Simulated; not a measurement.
**TaHBrCl2F3: geometry relaxation**

TaHBrCl2F3, computed with RKS PBE/def2-SVP.

The input holds or restrains some coordinates. It belongs to a series of runs on one base structure; here: pulled along the bonds that form and break, towards end A.

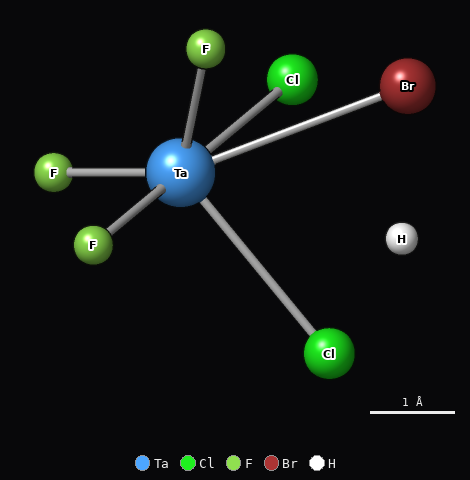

*The starting structure (ball-and-stick view, seen at a tilt). Sticks mark near contacts.*

Results in brief:

```csv
quantity,value
outcome,converged under the restraints of the input
total energy,−104769.1507 eV
mean-field energy,−104769.1507 eV
"largest force (length of the vector) at the end, held atoms and coordinates included",1.343 eV/Å
hardware,"4 threads of Arm Neoverse V1, 24 GiB of memory available, shared host"
wall time,39 s (CPU time 2.5 min)
peak memory,0.25 GiB
```

Input file:
```yaml
crystal:
  periodic: [false, false, false]
  atoms:
    - { symbol: Ta, position_ang: [0.0, 0.0, 0.0] }
    - { symbol: Cl, position_ang: [2.82, 0.0, 0.0] }
    - { symbol: F, position_ang: [0.0, 0.0, 1.93] }
    - { symbol: Cl, position_ang: [0.0, 0.0, -2.47] }
    - { symbol: F, position_ang: [-0.965, 1.6714, 0.0] }
    - { symbol: F, position_ang: [-0.965, -1.6714, 0.0] }
    - { symbol: Br, position_ang: [0.9302, 2.2237, -1.7007] }
    - { symbol: H, position_ang: [2.3056, 1.2442, -0.9516] }
basis:
  gaussian: { orbitals: def2-SVP }
hamiltonian:
  xc: pbe
relax:
  f_tol: 0.15
  max_steps: 25
  restrain:
    - { distance: [0, 6], at: 3.85, k: 30.0 }
    - { distance: [7, 1], at: 2.57, k: 30.0 }
    - { distance: [0, 1], at: 2.47, k: 30.0 }
    - { distance: [7, 6], at: 1.55, k: 30.0 }
output:
  orbitals: {}
```

Launched with:
```bash
dft run input.yaml --threads 4 --pin off --max-ram 5120MiB --backend cpu --events-out ev --progress --plain --runs-dir out
```

Log:
```
The last accepted step is kept in [file] (removed where the run ends without a failure and the disk answers)
Engine: dft, aarch64-unknown-linux-gnu
Functional definition: PBE
  parameter kappa = 0.804
  parameter beta = 0.06672455060314922
  exchange = pbe_x(kappa = kappa, mu = beta*pi^2/3)
  correlation = pbe_c(beta = beta)
1541 factors; their error is unknown
mean field evaluation 1: about -104756.2091 eV, gradient 6.7e1 eV
mean field evaluation 2: about -104472.6094 eV, gradient 3.4e2 eV
mean field evaluation 4: about -104740.6802 eV, gradient 8.3e1 eV
mean field evaluation 8: about -104765.6745 eV, gradient 5.0e-2 eV
mean field evaluation 16: about -104747.3971 eV, gradient 5.8e1 eV
mean field evaluation 32: about -104753.9832 eV, gradient 2.6e1 eV
mean field -104765.55124926 eV, -3850.0629957693 hartree, gradient 1.4e-5 eV, S^2 0.000000; 3 other end points of the search recorded, 0 dependent functions left out
the calculation of the forces begins
reference -104765.55131058 eV, -3850.0629980226 hartree; 55, 55 occupied and 92, 92 virtual orbitals, 1541 factors
relax step   1: F+E_penalty+E_count = -104765.55124926 eV  Δ(F+E_penalty+E_count) = +0.000e0 eV  max|allowed force component| = 4.397e0 eV/Å  E_restraint = 28.04494331 eV  max|allowed force component, restraints' pulls added| = 2.596e1 eV/Å  Δτ_max = 0.0000 Å  (142 SCF iters, accepted)
  distance Ta 0 - Br 6 = 2.9500 Å
  distance H 7 - Cl 1 = 1.6487 Å
  distance Ta 0 - Cl 1 = 2.8200 Å
  distance H 7 - Br 6 = 1.8472 Å
these checks for a lower state are left out or cut short: starts, cluster_reference, orbital_swaps, neighbouring_geometries, increment
1541 factors; their error is unknown
mean field -104766.38192168 eV, -3850.0935224175 hartree, gradient 2.1e-5 eV, S^2 0.000000; 0 other end points of the search recorded, 0 dependent functions left out
[... from here on the field's lines of each further geometry are left out, up to the last ...]
relax step   2: F+E_penalty+E_count = -104766.38192168 eV  Δ(F+E_penalty+E_count) = -8.307e-1 eV  max|allowed force component| = 3.392e0 eV/Å  E_restraint = 12.94419303 eV  max|allowed force component, restraints' pulls added| = 1.791e1 eV/Å  Δτ_max = 0.1941 Å  (50 SCF iters, accepted)
relax step   3: F+E_penalty+E_count = -104767.12637241 eV  Δ(F+E_penalty+E_count) = -7.445e-1 eV  max|allowed force component| = 4.160e0 eV/Å  E_restraint = 4.09424548 eV  max|allowed force component, restraints' pulls added| = 9.169e0 eV/Å  Δτ_max = 0.1909 Å  (43 SCF iters, accepted)
relax step   4: F+E_penalty+E_count = -104768.12265130 eV  Δ(F+E_penalty+E_count) = -9.963e-1 eV  max|allowed force component| = 3.439e0 eV/Å  E_restraint = 0.55569726 eV  max|allowed force component, restraints' pulls added| = 4.562e0 eV/Å  Δτ_max = 0.1949 Å  (39 SCF iters, accepted)
relax step   5: F+E_penalty+E_count = -104768.89425033 eV  Δ(F+E_penalty+E_count) = -7.716e-1 eV  max|allowed force component| = 1.316e0 eV/Å  E_restraint = 0.04932310 eV  max|allowed force component, restraints' pulls added| = 6.771e-1 eV/Å  Δτ_max = 0.1965 Å  (36 SCF iters, accepted)
relax step   6: F+E_penalty+E_count = -104769.02207219 eV  Δ(F+E_penalty+E_count) = -1.278e-1 eV  max|allowed force component| = 1.239e0 eV/Å  E_restraint = 0.05076270 eV  max|allowed force component, restraints' pulls added| = 3.907e-1 eV/Å  Δτ_max = 0.2000 Å  (37 SCF iters, accepted)
relax step   7: F+E_penalty+E_count = -104769.08123680 eV  Δ(F+E_penalty+E_count) = -5.916e-2 eV  max|allowed force component| = 1.235e0 eV/Å  E_restraint = 0.04703831 eV  max|allowed force component, restraints' pulls added| = 1.604e-1 eV/Å  Δτ_max = 0.1993 Å  (37 SCF iters, accepted)
relax step   8: F+E_penalty+E_count = -104769.12109923 eV  Δ(F+E_penalty+E_count) = -3.986e-2 eV  max|allowed force component| = 1.179e0 eV/Å  E_restraint = 0.04988580 eV  max|allowed force component, restraints' pulls added| = 9.564e-2 eV/Å  Δτ_max = 0.1496 Å  (36 SCF iters, accepted)
relax step   9: F+E_penalty+E_count = -104769.11653850 eV  Δ(F+E_penalty+E_count) = +4.561e-3 eV  max|allowed force component| = 1.158e0 eV/Å  E_restraint = 0.05162175 eV  max|allowed force component, restraints' pulls added| = 9.370e-1 eV/Å  Δτ_max = 0.1955 Å  (37 SCF iters, rejected (line search))
relax step  10: F+E_penalty+E_count = -104769.13353940 eV  Δ(F+E_penalty+E_count) = -1.244e-2 eV  max|allowed force component| = 1.137e0 eV/Å  E_restraint = 0.04787441 eV  max|allowed force component, restraints' pulls added| = 2.609e-1 eV/Å  Δτ_max = 0.0970 Å  (31 SCF iters, accepted)
relax step  11: F+E_penalty+E_count = -104769.13855360 eV  Δ(F+E_penalty+E_count) = -5.014e-3 eV  max|allowed force component| = 1.130e0 eV/Å  E_restraint = 0.04513172 eV  max|allowed force component, restraints' pulls added| = 2.121e-1 eV/Å  Δτ_max = 0.0984 Å  (37 SCF iters, accepted)
the calculation of the forces begins
reference -104769.15074804 eV, -3850.1952749095 hartree; 55, 55 occupied and 92, 92 virtual orbitals, 1541 factors
relax step  12: F+E_penalty+E_count = -104769.15068331 eV  Δ(F+E_penalty+E_count) = -1.213e-2 eV  max|allowed force component| = 1.106e0 eV/Å  E_restraint = 0.04635517 eV  max|allowed force component, restraints' pulls added| = 6.654e-2 eV/Å  Δτ_max = 0.1500 Å  (37 SCF iters, accepted)
  distance Ta 0 - Br 6 = 3.8480 Å
  distance H 7 - Cl 1 = 2.5725 Å
  distance Ta 0 - Cl 1 = 2.4335 Å
  distance H 7 - Br 6 = 1.5082 Å
1541 factors; their error is unknown
mean field evaluation 128: about -104769.2753 eV, gradient 1.7e-1 eV
```

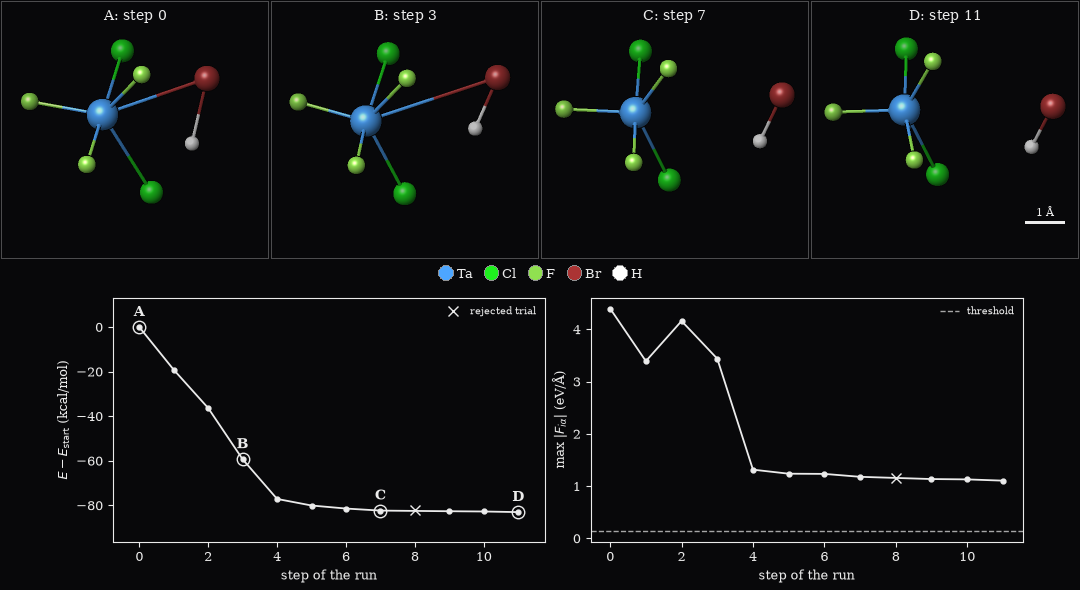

*Frames of the restrained relaxation (ball-and-stick view, seen at a tilt) above the curves, on which the letters mark them (the first geometry is step 0 here and step 1 in the log).*

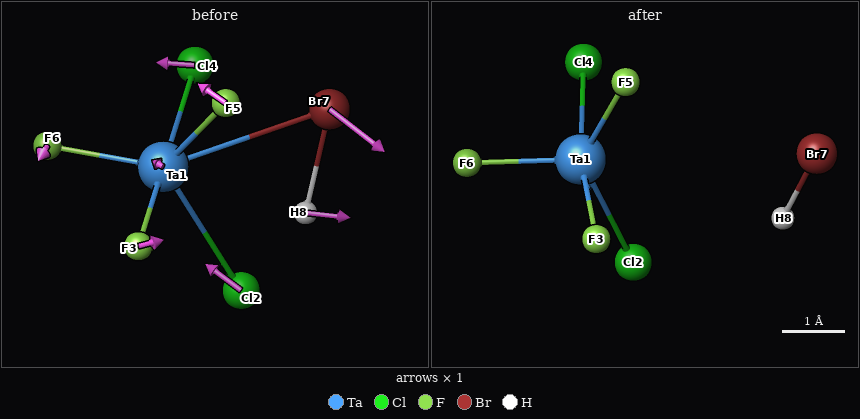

*Before (left) and after (right) the restrained relaxation, at one scale (ball-and-stick view, seen at a tilt). The pink arrows give the displacements, at true length.*

After 11 geometry steps the energy has fallen by 83.0 kcal/mol. The largest force component goes from 4.4 to 1.1 eV/Å. The line search rejected the trial step at point 8 (counted from 0) and went back. The largest move after the best rigid fit is that of Br7, 1.24 Å. Largest moves by element: Br 1.24 Å, Cl 0.79 Å, H 0.78 Å, F 0.64 Å, Ta 0.27 Å. Among the contacts that change: Ta1–Br7 2.950 → 3.848 Å, Ta1–Cl2 2.820 → 2.434 Å, Br7–H8 1.847 → 1.508 Å, Ta1–Cl4 2.470 → 2.334 Å. Bonds break: Ta1–Br7 (2.95 → 3.85 Å). Among the angles that change: Cl2–Ta1–F5 120.0° → 136.4°, F3–Ta1–Cl4 180.0° → 171.0°, Cl2–Ta1–F6 120.0° → 111.7°. (Atoms are counted from 1 in the order of the input.)

```
mean field -104769.15068331 eV, -3850.1952725306 hartree, gradient 1.3e-5 eV, S^2 0.000000; 1 other end points of the search recorded, 0 dependent functions left out
the calculation of the forces begins
reference -104769.15074804 eV, -3850.1952749095 hartree; 55, 55 occupied and 92, 92 virtual orbitals, 1541 factors
Total energy: -104769.15074804 eV, -3850.1952749095 hartree
Atom 0 at    -0.092670    -0.206444    -0.083381 Å, force     1.105998    -0.029939    -0.129512 eV/Å
Atom 1 at     2.317264    -0.473434    -0.290563 Å, force    -1.076138     0.115911     0.098522 eV/Å
Atom 2 at     0.248294     0.439152     1.663273 Å, force     0.004450     0.007654    -0.008377 eV/Å
Atom 3 at    -0.323381    -0.712598    -2.349914 Å, force    -0.010227     0.010416    -0.017932 eV/Å
Atom 4 at    -1.321638     1.189124    -0.272961 Å, force     0.015951    -0.027583    -0.004134 eV/Å
Atom 5 at    -0.904673    -1.762547     0.512749 Å, force    -0.000756    -0.002462     0.022336 eV/Å
Atom 6 at     1.588775     3.043285    -1.274605 Å, force     0.850965    -1.022458     0.187747 eV/Å
Atom 7 at     2.613829     1.951361    -1.096898 Å, force    -0.890242     0.948461    -0.148651 eV/Å
Dipole moment:     0.057022    -0.050084    -0.028914 e Å
```

Trajectory as extended XYZ (Å, eV, eV/Å), 12 frames, from step=1 to step=12:
```
8
Properties=species:S:1:pos:R:3:forces:R:3 step=1 energy=-104765.55125
Ta    0.0000    0.0000    0.0000    0.0075   1.6285  -1.4728
Cl    2.8200    0.0000    0.0000   -1.8547   0.2144  -0.1542
F     0.0000    0.0000    1.9300    0.2518  -0.0012  -1.1705
Cl    0.0000    0.0000   -2.4700   -1.7955  -4.3975   0.4198
F    -0.9650    1.6714    0.0000   -0.4376  -2.4729   1.0696
F    -0.9650   -1.6714    0.0000    0.8255   1.5469  -0.0370
Br    0.9302    2.2237   -1.7007    3.6965   3.1119   1.7273
H     2.3056    1.2442   -0.9516   -0.6936   0.3699  -0.3822
8
Properties=species:S:1:pos:R:3:forces:R:3 step=2 energy=-104766.38192
Ta    0.0234   -0.0899    0.0675    0.4356   3.1009  -3.3924
Cl    2.7684   -0.1094    0.0837   -2.3776  -0.0494   0.0025
F     0.0024   -0.0015    1.9350    0.1376  -0.0963   0.2251
Cl   -0.0138   -0.0357   -2.4601   -0.9225  -2.6408   1.6203
F    -0.9603    1.6352    0.0096    0.6260  -3.1258   0.8176
F    -0.9649   -1.6716    0.0009    0.2372   0.3440   0.3206
Br    1.0445    2.3625   -1.7740    3.1984   1.3006   1.3617
H     2.2261    1.3783   -1.0550   -1.3346   1.1666  -0.9553
8
Properties=species:S:1:pos:R:3:forces:R:3 step=3 energy=-104767.12637
Ta    0.0529   -0.1661    0.1050    0.9184   4.1602  -3.8037
Cl    2.6894   -0.2253    0.1713   -2.5649  -0.1042  -0.0466
F     0.0033   -0.0039    1.9449    0.0127  -0.0962   0.8967
Cl   -0.0184   -0.0562   -2.4287   -0.4400  -1.7510   1.9129
F    -0.9424    1.5895    0.0180    1.2143  -3.2540   0.6362
F    -0.9669   -1.6780    0.0091   -0.3716  -0.7920   0.3827
Br    1.1345    2.4831   -1.8463    2.3442   0.6447   0.9442
H     2.1734    1.5247   -1.1656   -1.1131   1.1925  -0.9224
8
Properties=species:S:1:pos:R:3:forces:R:3 step=4 energy=-104768.12265
Ta    0.0692   -0.2056    0.1112    0.6908   3.4392  -2.8291
Cl    2.5681   -0.3103    0.2268   -2.0488  -0.0382  -0.1640
F     0.0022   -0.0083    1.9608   -0.0482  -0.1658   0.6092
Cl   -0.0204   -0.0912   -2.3651   -0.0932  -1.0374   1.6335
F    -0.9057    1.5091    0.0328    1.1186  -2.4466   0.4101
F    -0.9751   -1.7042    0.0246   -0.3526  -0.8488   0.4037
Br    1.2264    2.6336   -1.9292    1.5130   0.0880   0.6674
H     2.1610    1.6448   -1.2542   -0.7797   1.0096  -0.7309
8
Properties=species:S:1:pos:R:3:forces:R:3 step=5 energy=-104768.89425
Ta    0.0268   -0.1852    0.0598    1.1680   0.3183  -0.0562
Cl    2.4489   -0.3374    0.2019   -1.3164   0.0996  -0.2144
F    -0.0009   -0.0325    1.9419   -0.0298  -0.1954   0.2367
Cl   -0.0198   -0.1884   -2.2585   -0.0255  -0.3702  -0.2313
F    -0.8942    1.4359    0.0581   -0.0862  -0.0920   0.0102
F    -0.9749   -1.7461    0.0780   -0.0920  -0.2269   0.2881
Br    1.3418    2.7873   -1.9701    1.0565  -0.5325   0.6141
H     2.1981    1.7344   -1.3035   -0.6746   0.9992  -0.6472
8
Properties=species:S:1:pos:R:3:forces:R:3 step=6 energy=-104769.02207
Ta   -0.0016   -0.1507    0.0215    0.9175  -0.3038  -0.0252
Cl    2.4133   -0.4219    0.0762   -1.2388   0.3089  -0.1236
F     0.0462    0.0610    1.8999    0.0547  -0.0113   0.1305
Cl   -0.1127   -0.2906   -2.2977    0.0020  -0.1422  -0.1068
F    -1.0752    1.3789   -0.0053    0.0463  -0.0541  -0.0157
F    -0.8970   -1.7699    0.2018   -0.0011   0.0650   0.0943
Br    1.4497    2.8588   -1.8727    0.8494  -0.7831   0.6558
H     2.3031    1.8024   -1.2160   -0.6299   0.9205  -0.6093
8
Properties=species:S:1:pos:R:3:forces:R:3 step=7 energy=-104769.08124
Ta   -0.0187   -0.1748   -0.0195    0.9595  -0.2569   0.0202
Cl    2.4009   -0.4265   -0.0211   -1.2352   0.2351  -0.0950
F     0.1011    0.1199    1.8467    0.0517   0.0132   0.0482
Cl   -0.1873   -0.4728   -2.3287    0.0413  -0.0284   0.0211
F    -1.0784    1.3585   -0.0930   -0.0043  -0.0518  -0.0363
F    -0.9467   -1.7556    0.2997    0.0488   0.0767   0.0080
Br    1.4719    2.9376   -1.7253    0.8465  -0.9005   0.5577
H     2.3830    1.8817   -1.1510   -0.7082   0.9124  -0.5240
8
Properties=species:S:1:pos:R:3:forces:R:3 step=8 energy=-104769.12110
Ta   -0.0538   -0.1842   -0.0378    1.0960  -0.2042  -0.0637
Cl    2.3662   -0.4078   -0.1103   -1.1794   0.1576  -0.0054
F     0.1241    0.1815    1.8092    0.0543   0.0518   0.0893
Cl   -0.2440   -0.5764   -2.3305    0.0127   0.0024  -0.0139
F    -1.1546    1.3161   -0.1480   -0.0443  -0.0136  -0.0371
F    -0.9403   -1.7664    0.3681    0.0051   0.0276  -0.0055
Br    1.5134    2.9733   -1.5860    0.8865  -0.9179   0.4226
H     2.5149    1.9318   -1.1570   -0.8309   0.8965  -0.3863
8
Properties=species:S:1:pos:R:3:forces:R:3 step=9 energy=-104769.11654 accepted=F
Ta   -0.0963   -0.2041   -0.0658    1.0442  -0.1985   0.1463
Cl    2.3215   -0.4151   -0.2132   -1.1578   0.0727   0.0125
F     0.1898    0.3030    1.7452   -0.0838   0.0265  -0.2581
Cl   -0.3286   -0.6681   -2.3483    0.0409  -0.0155   0.1179
F    -1.2796    1.2340   -0.2397    0.0845  -0.0934   0.0786
F    -0.9202   -1.7874    0.4753    0.1104   0.2492  -0.1385
Br    1.5730    3.0159   -1.4048    1.0977  -1.0909   0.3127
H     2.6662    1.9897   -1.1410   -1.1361   1.0500  -0.2713
8
Properties=species:S:1:pos:R:3:forces:R:3 step=10 energy=-104769.13354
Ta   -0.0750   -0.1937   -0.0458    1.1366  -0.0555  -0.0524
Cl    2.3434   -0.4011   -0.1649   -1.1300   0.0921   0.0484
F     0.1547    0.2434    1.7832    0.0168   0.0241  -0.0093
Cl   -0.2659   -0.6200   -2.3312   -0.0035   0.0022  -0.0360
F    -1.2147    1.2774   -0.1829   -0.0209  -0.0384  -0.0137
F    -0.9381   -1.7742    0.4050   -0.0060  -0.0019   0.0263
Br    1.5376    2.9869   -1.4931    0.9385  -0.9536   0.3412
H     2.5838    1.9491   -1.1627   -0.9315   0.9310  -0.3044
8
Properties=species:S:1:pos:R:3:forces:R:3 step=11 energy=-104769.13855
Ta   -0.0903   -0.2015   -0.0630    1.0852  -0.0503   0.1167
Cl    2.3277   -0.4268   -0.2126   -1.1300   0.0872   0.0493
F     0.1955    0.3224    1.7413   -0.0377   0.0052  -0.1979
Cl   -0.2911   -0.6428   -2.3471   -0.0005  -0.0170   0.0300
F    -1.2825    1.2302   -0.2238    0.0606  -0.0865   0.0273
F    -0.9219   -1.7788    0.4636    0.0507   0.1067  -0.0701
Br    1.5665    3.0074   -1.4032    0.9232  -0.9877   0.2750
H     2.6218    1.9577   -1.1475   -0.9516   0.9424  -0.2302
8
Properties=species:S:1:pos:R:3:forces:R:3 step=12 energy=-104769.15068
Ta   -0.0927   -0.2064   -0.0834    1.1060  -0.0299  -0.1295
Cl    2.3173   -0.4734   -0.2906   -1.0761   0.1159   0.0985
F     0.2483    0.4392    1.6633    0.0044   0.0077  -0.0084
Cl   -0.3234   -0.7126   -2.3499   -0.0102   0.0104  -0.0179
F    -1.3216    1.1891   -0.2730    0.0160  -0.0276  -0.0041
F    -0.9047   -1.7625    0.5127   -0.0008  -0.0025   0.0223
Br    1.5888    3.0433   -1.2746    0.8510  -1.0225   0.1877
H     2.6138    1.9514   -1.0969   -0.8902   0.9485  -0.1487
```

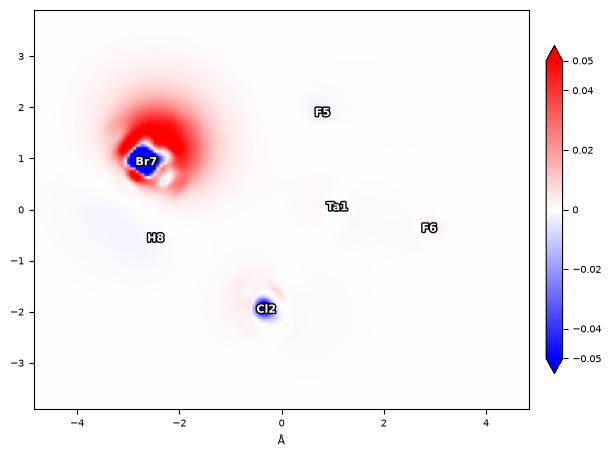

*One frontier orbital on the plane of atoms Cl2, Ta1 and F6 (values in Å⁻³ᐟ²; the overall sign is arbitrary).*

The HOMO, at −7.51 eV.

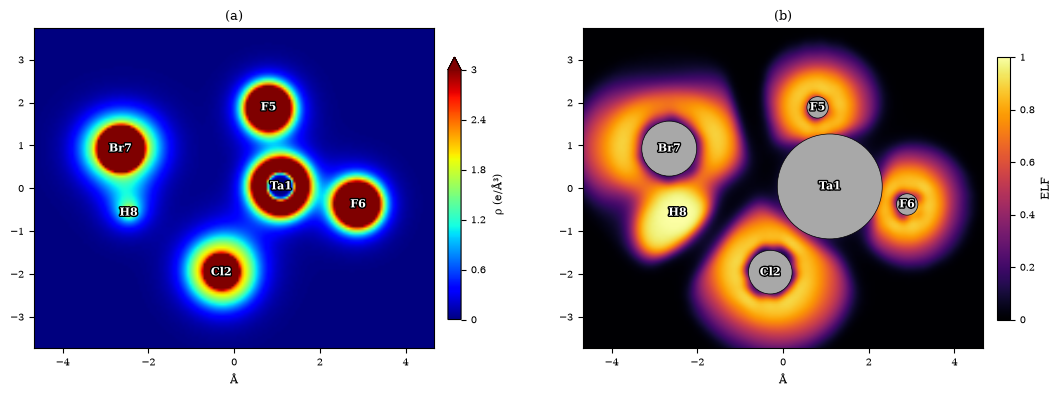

*(a) electron density; (b) electron localisation function on the plane of atoms Cl2, Ta1 and F6. Grey discs, where drawn, cover atomic cores.*

The section cuts through Ta, Cl, F, Br and H sites. Ta–F (1.85 Å): ρ is about 1.1 e/Å³ halfway; the ELF peaks at about 0.80 in the valence shell of F, 0.5 Å from its nucleus, and drops to about 0.25 between the two atoms. Br–H (1.51 Å): ρ is about 1.4 e/Å³ halfway, with its minimum of 1.1 e/Å³ about 1.0 Å from Br; the ELF climbs to about 1 towards the hydrogen, as it does in any bond to H. Ta–Cl (2.43 Å): ρ at the midpoint is about 0.53 e/Å³; the ELF peaks at about 0.90 in the valence shell of Cl, 0.9 Å from its nucleus, and is about 0.40 at the midpoint.
